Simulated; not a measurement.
# YbPd: a line through an energy map

How does the energy of YbPd (Pm-3m, No. 221; 2 atoms in the cell) vary with normal strain along x, at amplitude of mode 4 (116 cm⁻¹) = −0.266 Å?

Program: an electronic-structure code. Level of theory: DFT PBEsol, scalar-relativistic, plane waves, PAW. These are calculated values, not measurements.

6 further runs of the same task are left out: 6 set aside as unsound or not needed.

## 1. The structure to begin with

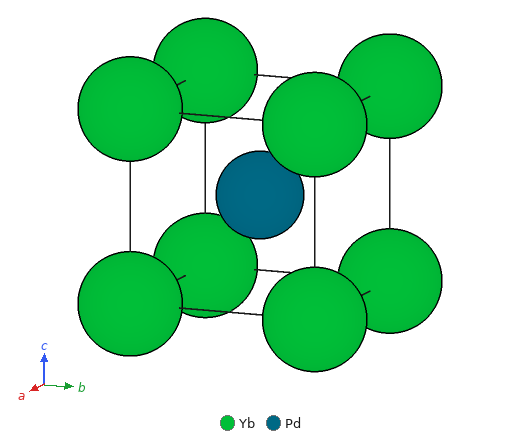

The starting structure, seen slightly off an axis (ytterbium green, palladium blue). Atoms on the faces are drawn again on the opposite ones.

Coordinates:

```
CELL_PARAMETERS angstrom
3.42806 0.00000 0.00000
0.00000 3.42806 0.00000
0.00000 0.00000 3.42806
ATOMIC_POSITIONS crystal
Yb 0.00000 0.00000 0.00000
Pd 0.50000 0.50000 0.50000
```

It is the result of an earlier relaxation at this level (volume 20.14 Å³/atom; gap on the mesh: none (metal)).

## 2. What is varied

The energy is mapped over a normal mode and a strain (zone-centre modes of the cell shown) (x along [1 0 0], y along [0 1 0], z along [0 0 1] of the conventional cell).

First coordinate, amplitude of mode 4 (116 cm⁻¹), largest displacement in the unstrained cell: 11 values from −0.266 Å. Second coordinate, normal strain along x: 7 values from −7.00 %.

Nothing else is relaxed (the pattern is fixed in fractional coordinates). Energies count from the relaxed high-symmetry cell. Points are written as (first, second).

The modes come from a phonon run on the reference cell, made beforehand.

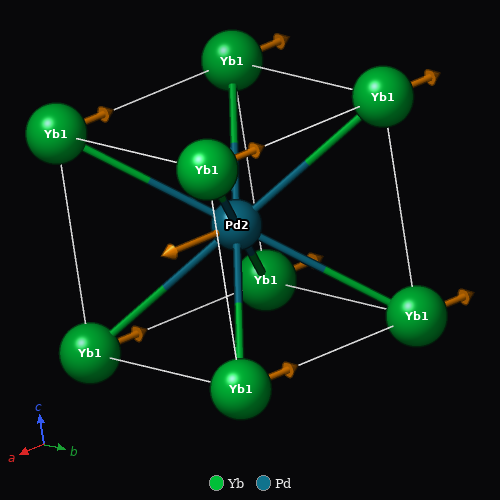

The reference structure; orange arrows give the pattern of the mode.

The patterns, per unit of each coordinate (Å):

| atom | x1 | y1 | z1 |
| --- | --- | --- | --- |
| Yb1 | -0.615 | 0.000 | 0.000 |
| Pd2 | 1.000 | 0.000 | 0.000 |

## 3. Grid point (−0.266 Å, −7.00 %)

Input file input.yaml:

```yaml
crystal:
  lattice:
    - [3.1880921846, 0.0, 0.0]
    - [0.0, 3.4280561125, 0.0]
    - [0.0, 0.0, 3.4280561125]
  atoms:
    - { symbol: Yb, position: [0.0477184821, 0.0, 0.0] }
    - { symbol: Pd, position: [0.4224050041, 0.5, 0.5] }
basis:
  ecutwfc: 420
kpoints:
  mp_grid: { grid: [14, 14, 14] }
hamiltonian:
  xc: pbesol
scf:
  occupations: { method: gaussian, width: 0.15 }
output:
  forces: true
  stress: true
  eigenvalues: true
```

Run with:

```bash
$ dft run input.yaml --threads 2 --pin off --max-ram 5120MiB --backend cpu --events-out ev --progress --plain --runs-dir out
```

Output (excerpt; [...] marks lines left out):

```text
Warning: RAYON_NUM_THREADS=2 ignored (pool sized by the plan → 2); use --threads N
[...]
Pseudopotentials: kind: paw
Pseudopotential: Yb, paw, valence charge 24, recommended cutoff 420 eV (normal), Yb.paw
Pseudopotential: Pd, paw, valence charge 18, recommended cutoff 420 eV (normal), Pd.paw
Functional definition: PBEsol
[...]
Crystal: 2 atoms, lattice volume = 37.465 Å³
Basis set: ecut = 420 eV, 719 PW (Γ), exchange–correlation on 48×48×48 points (8 copies of the dense FFT grid, shifted against one another)
Bands: 26, of which v1, the nominal top of the filled ones, is band 21 counted from 1 (20 counted from 0)
Symmetry: 8 space group operations
Space group: P4mm (ITA 99), of the structure as read, at distance tolerance 3.3e-5 Å
k-points: 288 of 2744 (time reversal used)
[...]
SCF iter   1: F=—  HF=-20584.299167 eV  |F-HF|=—  |Δ(HF+E_count)|=         —  Δρ=2.31e-2  dr2=2.48e-1  ethr=1.77e-3  ⟨swp⟩=5.8  Hψ=36455  notcnv=0
[...]
SCF iter   8: F=-20584.275451 eV  HF=-20584.275451 eV  |F-HF|=2.62e-8  |Δ(HF+E_count)|=   1.44e-7  Δρ=1.40e-5  dr2=7.61e-8  ethr=2.38e-10  ⟨swp⟩=9.6  Hψ=43963  notcnv=0
[...]
SCF converged after 8 iterations
Free energy (F): -20584.275451 eV
[...]
E sigma→0 (E₀):  -20584.255082 eV
Entropy (-TS):   -0.040737 eV (-20.369 meV/atom)
Fermi energy:    18.475163 eV
[...]
--- Forces (eV/Å), atoms counted from 1 ---
  atom   1  Yb    -1.51380031     0.00000000     0.00000000
  atom   2  Pd     1.51369009    -0.00000000     0.00000000
[...]
--- Stress (GPa, compression-positive) ---
        8.005281       0.000000       0.000000
        0.000000      11.754851       0.000000
        0.000000       0.000000      11.754851
  P = ⅓ Tr σ = 10.5050 GPa (105.050 kbar)
--- Band table (eV; the first three rows and the last of 288) ---
  k-point 0: bands = ["-66.1980", "-32.7239", "-31.9949", "-31.9949", "-31.8748", "-4.8979", "-4.8979", "-4.7888", "11.8276", "13.6165", "14.1512", "15.1904", "15.8481", "15.8481", "18.1208", "18.1208", "18.1559", "18.1692", "18.1692", "18.1817", "18.2430", "20.1112", "21.6935", [...]
[...]
```

Wall time 14 s (2 threads of Arm Neoverse V1, shared host); peak memory 0.53 GiB.

On the map this point reads 388 meV.

## 4. Point (−0.266 Å, −4.67 %)

input.yaml, as its differences from that of step 3:

```diff
@@ -2,3 +2,3 @@
   lattice:
-    - [3.1880921846, 0.0, 0.0]
+    - [3.267965892, 0.0, 0.0]
     - [0.0, 3.4280561125, 0.0]
```

Run with:

```bash
$ dft run input.yaml --threads 2 --pin off --max-ram 5120MiB --backend cpu --events-out ev --progress --plain --runs-dir out
```

Output (excerpt; [...] marks lines left out):

```text
[...]
SCF converged after 8 iterations
Free energy (F): -20584.315656 eV
[...]
E sigma→0 (E₀):  -20584.294068 eV
Entropy (-TS):   -0.043176 eV (-21.588 meV/atom)
Fermi energy:    17.930040 eV
[...]
--- Forces (eV/Å), atoms counted from 1 ---
  atom   1  Yb    -1.50217786    -0.00000000     0.00000000
  atom   2  Pd     1.50208383    -0.00000000    -0.00000000
[...]
--- Stress (GPa, compression-positive) ---
        5.768798       0.000000      -0.000000
        0.000000       9.333292      -0.000000
       -0.000000      -0.000000       9.333292
  P = ⅓ Tr σ = 8.1451 GPa (81.451 kbar)
--- Band table (eV; the first three rows and the last of 288) ---
  k-point 0: bands = ["-66.6598", "-33.2645", "-32.4545", "-32.4545", "-32.3442", "-5.4357", "-5.4357", "-5.3772", "11.3942", "13.2277", "13.7500", "14.7905", "15.3370", "15.3370", "17.5935", "17.5935", "17.6147", "17.6332", "17.6332", "17.6377", "17.7052", "19.6579", "21.0820", [...]
[...]
```

Run time: 15 s. Hardware: 2 threads of Arm Neoverse V1, shared host; peak memory 0.53 GiB.

Energy on the map's scale: 347 meV.

## 5. The run at (−0.266 Å, −2.33 %)

input.yaml, as its differences from that of step 4:

```diff
@@ -2,3 +2,3 @@
   lattice:
-    - [3.267965892, 0.0, 0.0]
+    - [3.3481824051, 0.0, 0.0]
     - [0.0, 3.4280561125, 0.0]
@@ -20 +20,5 @@
   eigenvalues: true
+  write_density: true
+  write_potential: true
+  elf: true
+  volumetric_format: npy
```

Run with:

```bash
$ dft run input.yaml --threads 2 --pin off --max-ram 5120MiB --backend cpu --events-out ev --progress --plain --runs-dir out
```

Output (excerpt; [...] marks lines left out):

```text
Warning: RAYON_NUM_THREADS=2 ignored (pool sized by the plan → 2); use --threads N
[...]
[... 4 set-up lines as earlier in the session ...]
[...]
Crystal: 2 atoms, lattice volume = 39.346 Å³
Basis set: ecut = 420 eV, 751 PW (Γ), exchange–correlation on 48×48×48 points (8 copies of the dense FFT grid, shifted against one another)
Bands: 26, of which v1, the nominal top of the filled ones, is band 21 counted from 1 (20 counted from 0)
[... 1 set-up line as earlier in the session ...]
Space group: P4mm (ITA 99), of the structure as read, at distance tolerance 3.4e-5 Å
k-points: 288 of 2744 (time reversal used)
[...]
SCF iter   1: F=—  HF=-20584.365676 eV  |F-HF|=—  |Δ(HF+E_count)|=         —  Δρ=2.16e-2  dr2=2.30e-1  ethr=1.77e-3  ⟨swp⟩=5.7  Hψ=35802  notcnv=0
[...]
SCF iter   8: F=-20584.343038 eV  HF=-20584.343038 eV  |F-HF|=6.28e-8  |Δ(HF+E_count)|=   2.45e-7  Δρ=1.14e-5  dr2=4.62e-8  ethr=2.38e-10  ⟨swp⟩=14.8  Hψ=80982  notcnv=0
[...]
SCF converged after 8 iterations
Free energy (F): -20584.343038 eV
[...]
E sigma→0 (E₀):  -20584.320957 eV
Entropy (-TS):   -0.044163 eV (-22.082 meV/atom)
Fermi energy:    17.416226 eV
[...]
--- Forces (eV/Å), atoms counted from 1 ---
  atom   1  Yb    -1.47315515     0.00000000     0.00000000
  atom   2  Pd     1.47307389    -0.00000000     0.00000000
[...]
--- Stress (GPa, compression-positive) ---
        3.536701      -0.000000       0.000000
       -0.000000       7.256998       0.000000
        0.000000       0.000000       7.256998
  P = ⅓ Tr σ = 6.0169 GPa (60.169 kbar)
--- Band table (eV; the first three rows and the last of 288) ---
  k-point 0: bands = ["-67.1053", "-33.7799", "-32.8965", "-32.8965", "-32.7985", "-5.9494", "-5.9494", "-5.9308", "10.9821", "12.8550", "13.3569", "14.4060", "14.8506", "14.8506", "17.0941", "17.0941", "17.1041", "17.1235", "17.1267", "17.1267", "17.1972", "19.2092", "20.4926", [...]
[...]
```

It took 22 s on 2 threads of Arm Neoverse V1, shared host; peak memory 0.55 GiB.

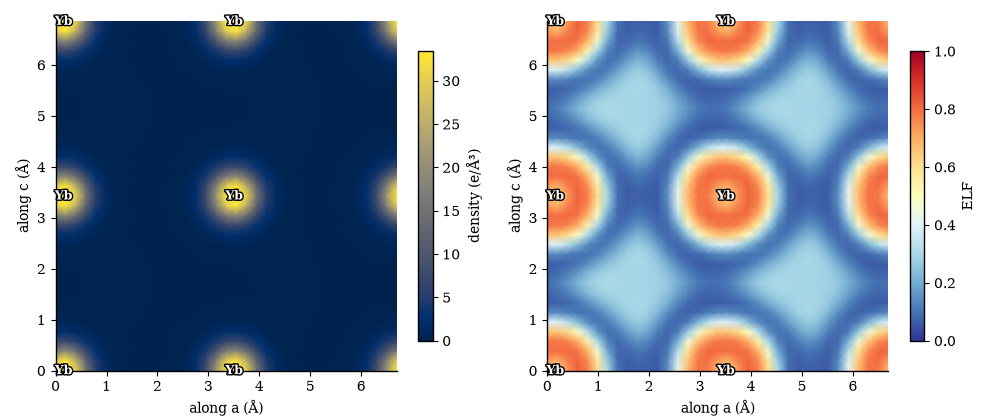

Density (left) and ELF (right) in a lattice plane of the grid's cell (edges 3.35 and 3.43 Å, at 0.000 of the third edge), which holds Yb. Only atoms in the plane are labelled; the density scale stops at 33.42 e/Å³. Both are smooth fields of the valence electrons: close to the nuclei they are not physical.

That is 320 meV from the zero.

## 6. Variant: mp_grid.shift [0.5, 0.5, 0.5], dr2_threshold 1.0e-08

Input file input.yaml:

```yaml
crystal:
  lattice:
    - [3.3481824051, 0.0, 0.0]
    - [0.0, 3.4280561125, 0.0]
    - [0.0, 0.0, 3.4280561125]
  atoms:
    - { symbol: Yb, position: [0.0477184821, 0.0, 0.0] }
    - { symbol: Pd, position: [0.4224050041, 0.5, 0.5] }
basis:
  ecutwfc: 420
kpoints:
  mp_grid: { grid: [14, 14, 14], shift: [0.5, 0.5, 0.5] }
hamiltonian:
  xc: pbesol
scf:
  occupations: { method: gaussian, width: 0.15 }
  convergence: { dr2_threshold: 1.0e-08 }
output:
  forces: true
  eigenvalues: true
  stress: true
```

Run with:

```bash
$ dft run input.yaml --threads 2 --pin off --max-ram 5120MiB --backend cpu --events-out ev --progress --plain --runs-dir out
```

Output (excerpt; [...] marks lines left out):

```text
Warning: output.stress: scf.convergence.dr2_threshold = 1e-8 eV is looser than the 2e-10 eV advised for a printed stress (1e-10 eV for each atom of the cell: 2). What an SCF threshold leaves in a stress goes as its square root, and in the free energy as the threshold itself, and one [...]
Warning: RAYON_NUM_THREADS=2 ignored (pool sized by the plan → 2); use --threads N
[...]
[... 4 set-up lines as earlier in the session ...]
[...]
Crystal: 2 atoms, lattice volume = 39.346 Å³
Basis set: ecut = 420 eV, 751 PW (Γ), exchange–correlation on 48×48×48 points (8 copies of the dense FFT grid, shifted against one another)
Bands: 26, of which v1, the nominal top of the filled ones, is band 21 counted from 1 (20 counted from 0)
[... 2 set-up lines as earlier in the session ...]
k-points: 196 of 2744 (time reversal used)
[...]
SCF iter   1: F=—  HF=-20584.365408 eV  |F-HF|=—  |Δ(HF+E_count)|=         —  Δρ=2.15e-2  dr2=2.29e-1  ethr=1.77e-3  ⟨swp⟩=5.8  Hψ=24559  notcnv=0
[...]
SCF iter   9: F=-20584.343431 eV  HF=-20584.343431 eV  |F-HF|=1.08e-9  |Δ(HF+E_count)|=   6.96e-9  Δρ=2.55e-6  dr2=2.60e-9  ethr=2.38e-11  ⟨swp⟩=9.4  Hψ=28013  notcnv=0
[...]
SCF converged after 9 iterations
Free energy (F): -20584.343431 eV
[...]
E sigma→0 (E₀):  -20584.319825 eV
Entropy (-TS):   -0.047210 eV (-23.605 meV/atom)
Fermi energy:    17.405820 eV
[...]
--- Forces (eV/Å), atoms counted from 1 ---
  atom   1  Yb    -1.46985627     0.00000000     0.00000000
  atom   2  Pd     1.46984508    -0.00000000     0.00000000
[...]
--- Stress (GPa, compression-positive) ---
        3.548187       0.000000       0.000000
        0.000000       7.363927       0.000000
        0.000000       0.000000       7.363927
  P = ⅓ Tr σ = 6.0920 GPa (60.920 kbar)
--- Band table (eV; the first three rows and the last of 196) ---
  k-point 0: bands = ["-67.1012", "-33.7864", "-32.8923", "-32.8916", "-32.7956", "-5.9605", "-5.9587", "-5.9427", "11.0577", "12.8886", "13.3786", "14.4053", "14.8420", "14.8454", "17.0844", "17.0855", "17.0971", "17.1002", "17.1220", "17.1339", "17.1930", "19.2206", "20.4663", [...]
[...]
```

It took 11 s on 2 threads of Arm Neoverse V1, shared host; peak memory 0.47 GiB.

| run | ending | energy change | pressure (GPa) | gap (eV) | force (eV/Å) | cycles | time |
| --- | --- | --- | --- | --- | --- | --- | --- |
| step 5 | converged | 0 | 6.0 | 0.00 | 1.47 | 8 | 22 s |
| variant | converged | -0.2 meV/atom | 6.1 | 0.00 | 1.47 | 9 | 11 s |

Changing the k-point mesh and convergence setting hardly moves the energy: -0.2 meV/atom.

(Part 1 of 2 ends here.)
